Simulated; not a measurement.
# Ge_Ga in GaN (F-43m), charge 0

Wanted: the geometry of Ge_Ga at charge 0 in GaN (F-43m), and the states that it brings. We take a cell of 54 host atoms with 1 Ga taken out and 1 Ge put in.

Main program and level: unnamed code; plane-wave PAW DFT, r2SCAN; relaxation of all atoms of a supercell; PAW set soft_1.

### Step 1. The starting structure

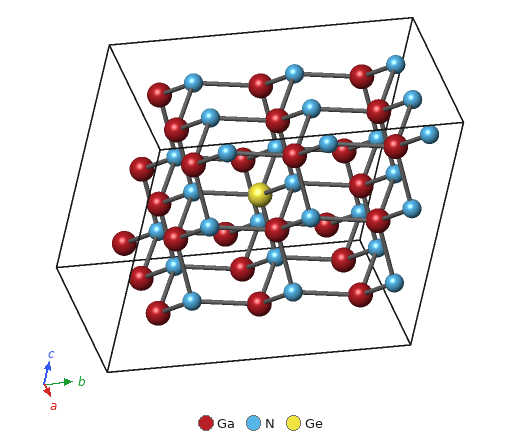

The cell as given, slightly off an axis (gallium red, nitrogen blue, germanium yellow).

The cell holds 54 atoms: 26 Ga, 27 N and 1 Ge. Its edges and angles: a = 9.542 Å, b = 9.542 Å, c = 9.542 Å, α = 60.0°, β = 60.0°, γ = 60.0°. It derives from GaN (space group F-43m). Nearest the centre at fractional (0.333, 0.667, 0.667): Ge35 at 0.00 Å, N30 at 1.95 Å, N18 at 1.95 Å, N34 at 1.95 Å, N36 at 1.95 Å, Ga33 at 3.18 Å, Ga17 at 3.18 Å, Ga29 at 3.18 Å.

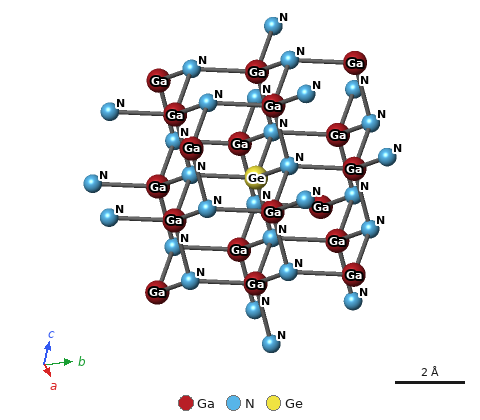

The atoms within 5 Å of the centre.

Coordinates:

```xyz
54
Lattice="0.0000 6.7473 6.7473 6.7473 0.0000 6.7473 6.7473 6.7473 0.0000" Properties=species:S:1:pos:R:3 pbc="T T T"
Ga    0.0000    0.0000    0.0000
N     1.1245    1.1245    1.1245
Ga    2.2491    2.2491    0.0000
N     3.3736    3.3736    1.1245
Ga    4.4982    4.4982    0.0000
N     5.6227    5.6227    1.1245
Ga    2.2491    0.0000    2.2491
N     3.3736    1.1245    3.3736
Ga    4.4982    2.2491    2.2491
N     5.6227    3.3736    3.3736
Ga    6.7473    4.4982    2.2491
N     7.8718    5.6227    3.3736
Ga    4.4982    0.0000    4.4982
N     5.6227    1.1245    5.6227
Ga    6.7473    2.2491    4.4982
N     7.8718    3.3736    5.6227
Ga    8.9964    4.4982    4.4982
N    10.1209    5.6227    5.6227
Ga    0.0000    2.2491    2.2491
N     1.1245    3.3736    3.3736
Ga    2.2491    4.4982    2.2491
N     3.3736    5.6227    3.3736
Ga    4.4982    6.7473    2.2491
N     5.6227    7.8718    3.3736
Ga    2.2491    2.2491    4.4982
N     3.3736    3.3736    5.6227
Ga    4.4982    4.4982    4.4982
N     5.6227    5.6227    5.6227
Ga    6.7473    6.7473    4.4982
N     7.8718    7.8718    5.6227
Ga    4.4982    2.2491    6.7473
N     5.6227    3.3736    7.8718
Ga    6.7473    4.4982    6.7473
N     7.8718    5.6227    7.8718
Ge    8.9964    6.7473    6.7473
N    10.1209    7.8718    7.8718
Ga    0.0000    4.4982    4.4982
N     1.1245    5.6227    5.6227
Ga    2.2491    6.7473    4.4982
N     3.3736    7.8718    5.6227
Ga    4.4982    8.9964    4.4982
N     5.6227   10.1209    5.6227
Ga    2.2491    4.4982    6.7473
N     3.3736    5.6227    7.8718
Ga    4.4982    6.7473    6.7473
N     5.6227    7.8718    7.8718
Ga    6.7473    8.9964    6.7473
N     7.8718   10.1209    7.8718
Ga    4.4982    4.4982    8.9964
N     5.6227    5.6227   10.1209
Ga    6.7473    6.7473    8.9964
N     7.8718    7.8718   10.1209
Ga    8.9964    8.9964    8.9964
N    10.1209   10.1209   10.1209
```

Screening for the image-charge correction: ε∞ = 6.00, ε0 = 10.56, computed on the host (DFPT, PBEsol, on the r2SCAN cell), and a cell off the functional's own equilibrium shifts the ionic part.

The cell's shortest repeat is 9.5 Å.

Spin is on, and the cell's moment is fixed at 1 μB.

### Step 2. Relaxation, r2SCAN

Each atom starts 0.05 Å or so off its site in a random direction: a symmetric start keeps its symmetry, and would miss off-centre moves and Jahn–Teller distortions. Forces are taken on a 2×2×2 shifted mesh. The electron count is odd, so at least one spin is unpaired; this run locks the moment at 1 μB.

q0_M1.relax/input.yaml

```yaml
crystal:
  lattice:
    - [0.0, 2.24909694, 2.24909694]
    - [2.24909694, 0.0, 2.24909694]
    - [2.24909694, 2.24909694, 0.0]
  atoms:
    - { symbol: Ga, position: [0.0, 0.0, 0.0] }
    - { symbol: "N", position: [0.25, 0.25, 0.25] }
  supercell: [3, 3, 3]
  defects: [{ substitution: { at: 34, symbol: Ge } }]
basis:
  ecutwfc: 500
  xc_grid: 2
hamiltonian:
  xc: r2scan
  pseudopotentials: { kind: paw, paw: { folder: soft_1 } }
kpoints:
  mp_grid: { grid: [2, 2, 2], shift: [0.5, 0.5, 0.5] }
magnetization:
  spin_polarized: true
  initial_magnetization: 1
  spin_locking: { lock_magnetization: hard }
scf:
  occupations: { method: fixed }
  max_iter: 60
output:
  forces: true
  charged_corrections:
    epsilon: 6.0
    static_epsilon: 10.56
    defect_position: [0.333333, 0.666667, 0.666667]
relax:
  f_tol: 0.02
  max_steps: 60
  random_displacement: { amplitude: 0.05, seed: 7185 }
checkpoint:
  write: "../q0_M1.relax.run"
  compress: false
  write_wavefunctions: false
  write_every: 100000
```

Started as:

```console
$ dft run input.yaml --threads 8 --pin off --max-ram 18841MiB --backend cpu --events-out ev --progress --plain --runs-dir out
```

Numbers of over 12 decimals in the logs are rounded to 6 here.

What it wrote:

```text
[... repeated set-up lines and file paths are left out, and long positions are rounded to six places ...]
Warning: This run holds its total moment fixed (magnetization.spin_locking.lock_magnetization: hard) and mixes its density by anderson or broyden (scf.mixing.algorithm, typed or taken by auto). [...]
Engine: dft, aarch64-unknown-linux-gnu
Pseudopotentials: kind: paw
Pseudopotential: Ga, paw, valence charge 13, recommended cutoff 500 eV (meta_gga), soft_1/Ga.paw
Pseudopotential: N, paw, valence charge 5, recommended cutoff 500 eV (meta_gga), soft_1/N.paw
Pseudopotential: Ge, paw, valence charge 14, recommended cutoff 500 eV (meta_gga), soft_1/Ge.paw
Functional definition: r2SCAN
  parameter k0 = 0.174
  parameter k1 = 0.065
  parameter a1 = 4.9479
  exchange = r2scan_x(k0 = k0, k1 = k1, a1 = a1)
  correlation = r2scan_c
Crystal: 54 atoms, lattice volume = 614.353 Å³
Basis set: ecut = 500 eV, 15593 PW (Γ), exchange–correlation on 144×144×144 points (8 copies of the dense FFT grid, shifted against one another)
Bands: 298, of which v1, the nominal top of the filled ones, is band 244 counted from 1 (243 counted from 0)
Symmetry: 1 space group operations
k-points: 4 of 8 (time reversal used)
Non-local potential: Ga, projectors of the file, l = 0: 2, l = 1: 2, l = 2: 3, l = 3: 1
Non-local potential: N, projectors of the file, l = 0: 2, l = 1: 2, l = 2: 1
Non-local potential: Ge, projectors of the file, l = 0: 2, l = 1: 2, l = 2: 3, l = 3: 1
PAW form: soft (Blöchl's): semilocal exchange-correlation on the pseudo side does not see the compensation charge
PAW frozen core: Ga, regenerated for the run's functional (the file was generated under x = pbe(κ = 0.804, μ = 0.219515), c = pbe(β = 0.066725))
PAW frozen core: N, regenerated for the run's functional (the file was generated under x = pbe(κ = 0.804, μ = 0.219515), c = pbe(β = 0.066725))
PAW frozen core: Ge, regenerated for the run's functional (the file was generated under x = pbe(κ = 0.804, μ = 0.219515), c = pbe(β = 0.066725))
PAW one-centre angular grid: Ga, 590 points (default); XC on 160 Gauss nodes
PAW one-centre angular grid: N, 302 points (default); XC on 160 Gauss nodes
PAW one-centre angular grid: Ge, 590 points (default); XC on 160 Gauss nodes
Initial density: superposition of atomic densities (chi_scale 0.1, normalization cell, long waves kept (reshape's long-wave potential 0.07 eV rms))
Starting moments: Σ|m| = 1 μB on 54 of 54 sites
Initial wavefunctions: pseudopotential atomic-orbital guess
Functional: x = r2scan, c = r2scan; τ floored in thin density (d = 2e-4 eV/Å³)
SCF iter   1: F=—  HF=-113284.311734 eV  |F-HF|=—  |Δ(HF+E_count)|=         —  Δρ=5.91e-2 (↑5.68e-2 ↓5.91e-2)  dr2=6.96e1  dr2_τ=1.94e0  dr2_m=2.65e-2  M=1.000 μB ∫|m|=1.038 μB  β_m=1.20  ethr=3.10e-3  ⟨swp⟩=4.5  Hψ=8190  notcnv=0  defer=390
preconditioner: auto → Resta (q_TF=auto, 2.625 Å⁻¹)  ε∞=4.4  [insulator: Δε(μ)=0.589 eV  Ē_g=18.059 eV  n_scr=168 (ndim 8)  ℏωp=33.1 eV  f_vac=0.000  ε∞_Penn≈4.4]
spin=Collinear: Resta preconditioning applied to the charge; magnetization (m = ρ↑ − ρ↓) channel mixes plain (no charge-response kernel on spin).
SCF iter   2: F=—  HF=-113272.692616 eV  |F-HF|=—  |Δ(HF+E_count)|=    1.16e1  Δρ=3.68e-2 (↑3.68e-2 ↓3.63e-2)  dr2=2.45e1  dr2_τ=9.95e-2  dr2_m=2.04e-3  M=1.000 μB ∫|m|=1.075 μB  β_m=1.20  ethr=3.10e-3  ⟨swp⟩=2.0  Hψ=4041  notcnv=0  defer=400  κ⁻¹=1.0e0(r=1)
SCF iter   3: F=—  HF=-113270.572157 eV  |F-HF|=—  |Δ(HF+E_count)|=    2.12e0  Δρ=1.70e-2 (↑1.65e-2 ↓1.70e-2)  dr2=3.78e0  dr2_τ=2.25e-2  dr2_m=2.32e-3  M=1.000 μB ∫|m|=1.105 μB  β_m=1.20  ethr=3.10e-3  ⟨swp⟩=2.1  Hψ=3909  notcnv=0  defer=417  κ⁻¹=7.3e-2(r=2)
SCF iter   4: F=—  HF=-113270.531363 eV  |F-HF|=—  |Δ(HF+E_count)|=   4.08e-2  Δρ=9.58e-3 (↑9.58e-3 ↓9.34e-3)  dr2=1.22e0  dr2_τ=1.16e-2  dr2_m=3.25e-4  M=1.000 μB ∫|m|=1.105 μB  β_m=1.20  ethr=7.77e-4  ⟨swp⟩=2.0  Hψ=2639  notcnv=0  defer=416  κ⁻¹=9.7e-3(r=3)
SCF iter   5: F=—  HF=-113270.464185 eV  |F-HF|=—  |Δ(HF+E_count)|=   6.72e-2  Δρ=2.39e-3 (↑2.39e-3 ↓1.97e-3)  dr2=6.41e-2  dr2_τ=4.35e-4  dr2_m=1.02e-3  M=1.000 μB ∫|m|=1.095 μB  β_m=1.20  ethr=2.51e-4  ⟨swp⟩=2.5  Hψ=3260  notcnv=0  defer=419  κ⁻¹=3.0e-4(r=4)
SCF iter   6: F=—  HF=-113270.492002 eV  |F-HF|=—  |Δ(HF+E_count)|=   2.78e-2  Δρ=1.79e-3 (↑1.54e-3 ↓1.79e-3)  dr2=2.88e-2  dr2_τ=1.92e-4  dr2_m=1.61e-4  M=1.000 μB ∫|m|=1.101 μB  β_m=1.20  ethr=1.32e-5  ⟨swp⟩=2.6  Hψ=3967  notcnv=0  defer=420  κ⁻¹=2.6e-4(r=5)
SCF iter   7: F=—  HF=-113270.513164 eV  |F-HF|=—  |Δ(HF+E_count)|=   2.12e-2  Δρ=7.60e-4 (↑7.60e-4 ↓6.92e-4)  dr2=6.19e-3  dr2_τ=3.96e-5  dr2_m=1.49e-4  M=1.000 μB ∫|m|=1.101 μB  β_m=1.20  ethr=5.90e-6  ⟨swp⟩=2.1  Hψ=3961  notcnv=0  defer=420  κ⁻¹=5.2e-5(r=6)
SCF iter   8: F=—  HF=-113270.514898 eV  |F-HF|=—  |Δ(HF+E_count)|=   1.73e-3  Δρ=2.42e-4 (↑2.14e-4 ↓2.42e-4)  dr2=8.55e-4  dr2_τ=9.23e-6  dr2_m=1.28e-5  M=1.000 μB ∫|m|=1.100 μB  β_m=1.20  ethr=1.27e-6  ⟨swp⟩=2.0  Hψ=4348  notcnv=0  defer=420  κ⁻¹=2.5e-5(r=7)
SCF iter   9: F=—  HF=-113270.514825 eV  |F-HF|=—  |Δ(HF+E_count)|=   7.32e-5  Δρ=9.90e-5 (↑8.66e-5 ↓9.90e-5)  dr2=8.84e-5  dr2_τ=1.13e-6  dr2_m=3.35e-6  M=1.000 μB ∫|m|=1.100 μB  β_m=1.20  ethr=1.76e-7  ⟨swp⟩=2.0  Hψ=3943  notcnv=0  defer=420  κ⁻¹=2.4e-6(r=8)
SCF iter  10: F=—  HF=-113270.515024 eV  |F-HF|=—  |Δ(HF+E_count)|=   1.99e-4  Δρ=6.17e-5 (↑6.17e-5 ↓5.47e-5)  dr2=3.48e-5  dr2_τ=4.00e-7  dr2_m=3.26e-7  M=1.000 μB ∫|m|=1.099 μB  β_m=1.20  ethr=1.82e-8  ⟨swp⟩=2.0  Hψ=3896  notcnv=0  defer=420  κ⁻¹=1.4e-6(r=8)
SCF iter  11: F=—  HF=-113270.515140 eV  |F-HF|=—  |Δ(HF+E_count)|=   1.17e-4  Δρ=2.86e-5 (↑2.65e-5 ↓2.86e-5)  dr2=6.02e-6  dr2_τ=7.61e-8  dr2_m=9.25e-8  M=1.000 μB ∫|m|=1.099 μB  β_m=1.20  ethr=2.05e-9  ⟨swp⟩=2.0  Hψ=8037  notcnv=0  κ⁻¹=1.5e-6(r=8)
SCF iter  12: F=-113270.515164 eV  HF=-113270.515158 eV  |F-HF|=6.19e-6  |Δ(HF+E_count)|=   1.78e-5  Δρ=1.83e-5 (↑1.83e-5 ↓1.74e-5)  dr2=3.05e-6  dr2_τ=2.68e-8  dr2_m=1.09e-8  M=1.000 μB ∫|m|=1.100 μB  ethr=1.24e-9  ⟨swp⟩=3.0  Hψ=6187  notcnv=0
SCF 1 converged in 12 iterations: F = -113270.515164 eV  dr2 = 3.05e-6
  greatest PAW one-centre occupation: 0.998 electrons in one spin orbital (limit 2), on the Ge atom at site 34 (counted from 0), in its partial waves of l = 2
relax step   1: F+E_penalty+E_count = -113270.51516438 eV  Δ(F+E_penalty+E_count) = +0.000e0 eV  max|allowed force component| = 2.155e0 eV/Å  Δτ_max = 0.0000 Å  (12 SCF iters, dr2 threshold 1.00e-5 eV, accepted)
[... the SCF cycles and remarks between the steps are left out from here to the last step ...]
relax step   2: F+E_penalty+E_count = -113271.64664980 eV  Δ(F+E_penalty+E_count) = -1.131e0 eV  max|allowed force component| = 1.255e0 eV/Å  Δτ_max = 0.0456 Å  (8 SCF iters, dr2 threshold 1.00e-4 eV, accepted)
relax step   3: F+E_penalty+E_count = -113271.98491539 eV  Δ(F+E_penalty+E_count) = -3.383e-1 eV  max|allowed force component| = 7.618e-1 eV/Å  Δτ_max = 0.1146 Å  (8 SCF iters, dr2 threshold 9.85e-5 eV, accepted)
relax step   4: F+E_penalty+E_count = -113272.11300575 eV  Δ(F+E_penalty+E_count) = -1.281e-1 eV  max|allowed force component| = 8.841e-2 eV/Å  Δτ_max = 0.0644 Å  (6 SCF iters, dr2 threshold 1.00e-4 eV, accepted)
relax step   5: F+E_penalty+E_count = -113272.11567670 eV  Δ(F+E_penalty+E_count) = -2.671e-3 eV  max|allowed force component| = 8.169e-3 eV/Å  Δτ_max = 0.0087 Å  (7 SCF iters, dr2 threshold 4.89e-7 eV, accepted)
iter 1 solved again at ethr=1.81e-11 eV; its pass at ethr=3.10e-3 eV (dr2=8.84e-8 eV) is discarded
SCF iter   1: F=—  HF=-113272.115677 eV  |F-HF|=—  |Δ(HF+E_count)|=         —  Δρ=2.19e-6 (↑2.19e-6 ↓2.10e-6)  dr2=8.81e-8  dr2_τ=7.03e-10  dr2_m=1.86e-9  M=1.000 μB ∫|m|=1.088 μB  β_m=1.20  ethr=1.81e-11  ⟨swp⟩=1.0  Hψ=5280  notcnv=0  defer=394
SCF iter   2: F=-113272.115677 eV  HF=-113272.115677 eV  |F-HF|=9.65e-9  |Δ(HF+E_count)|=   1.07e-8  Δρ=1.49e-6 (↑1.44e-6 ↓1.49e-6)  dr2=4.71e-8  dr2_τ=2.30e-10  dr2_m=5.88e-11  M=1.000 μB ∫|m|=1.088 μB  ethr=1.81e-11  ⟨swp⟩=2.0  Hψ=5063  notcnv=0
SCF 6 converged in 2 iterations: F = -113272.115677 eV  dr2 = 4.71e-8
relax step   6: F+E_penalty+E_count = -113272.11567672 eV  Δ(F+E_penalty+E_count) = -1.468e-8 eV  max|allowed force component| = 8.169e-3 eV/Å  Δτ_max = 0.0000 Å  (2 SCF iters, accepted)
NSCF: frozen V_eff on 4 k-points
the band table was solved once a step of the walk had ended and its energy, with any forces and stress, was formed, with the checks that follow a solve (9221 applications of the Hamiltonian). They found nothing against the state; [...]
iter 1 solved again at ethr=9.69e-12 eV; its pass at ethr=3.10e-3 eV (dr2=4.72e-8 eV) is discarded
SCF iter   1: F=—  HF=-113272.115677 eV  |F-HF|=—  |Δ(HF+E_count)|=         —  Δρ=1.49e-6 (↑1.44e-6 ↓1.49e-6)  dr2=4.71e-8  dr2_τ=2.30e-10  dr2_m=5.95e-11  M=1.000 μB ∫|m|=1.088 μB  β_m=1.20  ethr=9.69e-12  ⟨swp⟩=1.0  Hψ=6624  notcnv=0
SCF iter   2: F=-113272.115677 eV  HF=-113272.115677 eV  |F-HF|=7.90e-9  |Δ(HF+E_count)|=   7.16e-9  Δρ=1.09e-6 (↑1.09e-6 ↓1.08e-6)  dr2=2.80e-8  dr2_τ=1.23e-10  dr2_m=3.10e-12  M=1.000 μB ∫|m|=1.088 μB  ethr=9.67e-12  ⟨swp⟩=2.0  Hψ=4364  notcnv=0
SCF 7 converged in 2 iterations: F = -113272.115677 eV  dr2 = 2.80e-8
NSCF: frozen V_eff on 4 k-points
the band table was solved once a step of the walk had ended and its energy, with any forces and stress, was formed, with the checks that follow a solve (7178 applications of the Hamiltonian). They found nothing against the state; [...]
SCF converged after 2 iterations
Stability not checked: this state was not tested for a lower state beside it, because the mixer in use, unlike msr1, does not test its closes by its own steps (another_mixer; see scf.mixing.algorithm and scf.lower_state_search)
Magnetization: 1.0000 μB (244.0000 up, 243.0000 down)
Absolute magnetization: 1.0422 μB (∫|ρ↑−ρ↓|, with the PAW one-centre terms)
Spin contamination: 0.0003 ħ² per cell (⟨S²⟩ above its minimum at these occupations)
Per-site moments (μB) at R_I (Å): [(0.00151357, 0.802226), (0.015645, 0.801450), (0.00156196, 0.802149), [... 51 left out ...]
Free energy (F): -113272.115677 eV
Harris-Foulkes:  -113272.115677 eV  (|F-HF|=7.90e-9)
Internal energy: -113272.115677 eV  (E = F + TS)
E sigma→0 (E₀):  -113272.115677 eV
Fermi energy:    12.725261 (↑ 13.192361, ↓ 9.421840) eV
--- Per-component energies (eV) ---
  E_band       = -493.504650
  E_kinetic    = 6478.081233
  E_local      = -38805.161733  (includes V_loc(G=0)·N_el)
  E_nonlocal   = -1122.081794
  E_hartree    = 24311.216155
  E_xc         = -3138.637423
  E_vxc        = -3795.114309  (∫ρ·V_xc dr)
  E_paw        = -57833.105694  (= ΣΔE_a)
  E_vpaw       = -12078.952850  (= ΣTr[D̂ρ^β])
  E_aug_tail   = 0.000441  (compensation charges beyond the density's cutoff)
  E_vtau       = 207.292582  (kinetic-family band-sum trace: ∫τ·v_τ [+ j·A + Jᵃ·Aᵃ] dr)
  E_ewald      = -43143.563151
  E_core_change = -18.863709  (= ΣΔE_core)
  E_smearing   = -0.000000  (= −TS)
  E_closure    = 0.000000  (closes the sum)
  Σ components = -113272.115677   (vs F -113272.115677, Δ=0.00e0)
--- Forces (eV/Å), atoms counted from 1 ---
  atom   1  Ga    -0.00075720    -0.00068730     0.00000763
  atom   2  N      0.00019860    -0.00045009    -0.00053133
  [... 14 atoms left out ...]
  atom  17  Ga    -0.00073727     0.00254616     0.00199793
  atom  18  N      0.00720463    -0.00660304    -0.00623639
  [... 6 atoms left out ...]
  atom  25  Ga     0.00073123    -0.00153077     0.00088204
  [... 3 atoms left out ...]
  atom  29  Ga     0.00200923     0.00002629     0.00128775
  atom  30  N     -0.00602485     0.00816872    -0.00591199
  [... 2 atoms left out ...]
  atom  33  Ga     0.00200704     0.00210884    -0.00025717
  atom  34  N     -0.00519010    -0.00557702     0.00714578
  atom  35  Ge     0.00146382     0.00114599     0.00160522
  atom  36  N      0.00208302     0.00312517     0.00302595
  [... 10 atoms left out ...]
  atom  47  Ga     0.00007317    -0.00034943     0.00099448
  [... 7 atoms left out ...]
  max |Σ_I F_I| component: 3.50e-3 eV/Å
--- Band table (eV; the first three rows and the last of 8) ---
  k-point 0 ↑: bands = ["-15.3311", "-15.3311", "-15.3309", "-15.2172", [... 290 left out ...] "18.8546", "18.9217", "19.7185", "19.9680"]
  k-point 1 ↑: bands = ["-15.3311", "-15.3311", "-15.3309", "-15.2172", [... 290 left out ...] "18.4408", "19.0553", "19.1753", "19.6081"]
  [... further k-points left out ...]
--- Relaxed structure (6 steps of the walk, 6 accepted, 0 SCFs on fresh bases) ---
  F+E_penalty+E_count = -113272.11567672 eV   max|allowed force component| = 8.169e-3 eV/Å
  atoms:
    - { symbol: Ga, position: [-0.000400, 0.000772, 0.000431] }
    - { symbol: N, position: [0.083151, 0.083831, 0.083485] }
    [... 14 atoms left out ...]
    - { symbol: Ga, position: [-0.000321, 0.666009, 0.665657] }
    - { symbol: N, position: [0.090178, 0.748114, 0.747772] }
    [... 6 atoms left out ...]
    - { symbol: Ga, position: [0.332192, 0.333546, 0.002435] }
    [... 3 atoms left out ...]
    - { symbol: Ga, position: [0.332148, 0.333540, 0.665649] }
    - { symbol: N, position: [0.414260, 0.424024, 0.747766] }
    [... 2 atoms left out ...]
    - { symbol: Ga, position: [0.332149, 0.666003, 0.333186] }
    - { symbol: N, position: [0.414276, 0.748110, 0.423666] }
    - { symbol: Ge, position: [0.333291, 0.667136, 0.666787] }
    - { symbol: N, position: [0.414392, 0.748239, 0.747894] }
    [... 10 atoms left out ...]
    - { symbol: Ga, position: [0.668923, 0.333566, 0.665692] }
    [... 7 atoms left out ...]
```

Elapsed: 7.5 min, on 8 threads of Arm Neoverse V2, shared host; peak memory 8.7 GiB.

Relaxation path:

```csv
step,energy less that of the first step (eV),largest force component (eV/Å)
1,0.0000,2.1549
2,-1.1315,1.2553
3,-1.4698,0.7618
4,-1.5978,0.0884
5,-1.6005,0.0082
6,-1.6005,0.0082
```

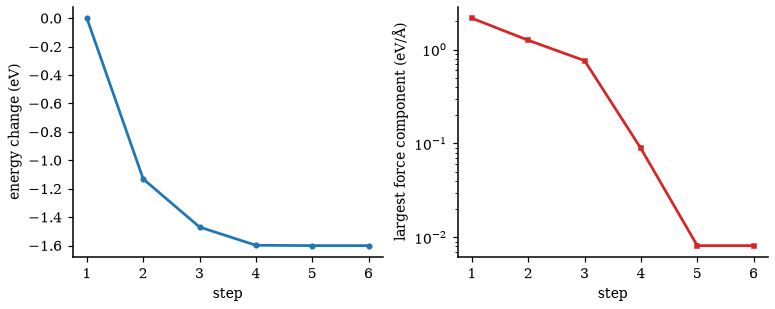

Energy and largest force along the relaxation.

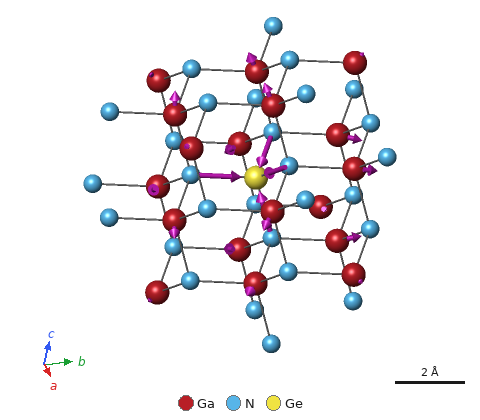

Displacements in the relaxation from the typed sites near the centre, exaggerated, the mean shift taken out; the longest in the cell stands for 0.05 Å.

The atoms that moved most (Å, from the sites as typed, ahead of the random displacement, the mean shift of all atoms taken out):

```
atom      dx      dy      dz  length
 N30   0.031  -0.031   0.031   0.054
 N18  -0.031   0.031   0.031   0.054
 N34   0.031   0.031  -0.031   0.054
 N36  -0.030  -0.030  -0.030   0.051
Ga29  -0.009  -0.015  -0.009   0.020
Ga33  -0.009  -0.009  -0.015   0.020
Ga17  -0.015  -0.009  -0.009   0.020
Ga31   0.009   0.009  -0.014   0.019
```

The largest force component ends at 0.0082 eV/Å, within the tolerance of 0.02 eV/Å. The energy fell by 1.60 eV, counted from the randomly displaced start.

Neighbours of Ge35 at the end:

| atom | distance (Å) |
| --- | --- |
| N30 | 1.894 |
| N18 | 1.894 |
| N34 | 1.894 |
| N36 | 1.896 |
| Ga47 | 3.193 |
| Ga21 | 3.193 |
| Ga13 | 3.193 |
| Ga51 | 3.193 |
| Ga5 | 3.193 |
| Ga25 | 3.193 |
| Ga23 | 3.193 |
| Ga31 | 3.193 |
| Ga53 | 3.193 |
| Ga29 | 3.194 |
| Ga33 | 3.194 |
| Ga17 | 3.194 |

### Step 3. Results

```yaml
charge: 0
total_moment: 1.00 μB, locked in the input
energy_gained_in_the_first_finished_relaxation_of_this_state_as_set_up: 1.60 eV, from the randomly displaced start
largest_displacement_from_the_ideal_sites: 0.05 Å
neighbours_of_ge35: N 1.89, N 1.89, N 1.89, N 1.90, Ga 3.19, Ga 3.19, Ga 3.19, Ga 3.19, Ga 3.19, Ga 3.19, Ga 3.19, Ga 3.19, Ga 3.19, Ga 3.19 Å
move_of_ge35_off_its_site: 0.00 Å
```

**Reading.** At charge 0 the cell relaxes by 1.60 eV from its start (a figure that depends in part on that start) in its first finished relaxation; after the last one (r2SCAN) atoms stand up to 0.05 Å from the ideal sites. The energy fell by 1.601 eV from the randomly displaced start; against the sites as typed, N30 ends farthest off, by 0.05 Å, once the mean shift is taken out. The character of the states at the filling edge was not obtained, because no run with that analysis finished for this charge. What this leaves open: r2SCAN makes the gap too small and tends to spread out bound carriers.

[Logs are printed without paths, hosts, clocks, repeated set-up lines and the standing remarks that a program may print on its own settings, such as how far it seeks lower states.]

[Hosts, paths, dates, database ids (printed as entryN), source tags and the programs' standing remarks are cut or masked in the printed files.]

[A defect's name tells the site on which it was built; relaxed atoms can leave that site.]

[For some hosts the program warned that the k-mesh of the response run may be too coarse for force constants and the static dielectric constant; such warnings are not shown here.]
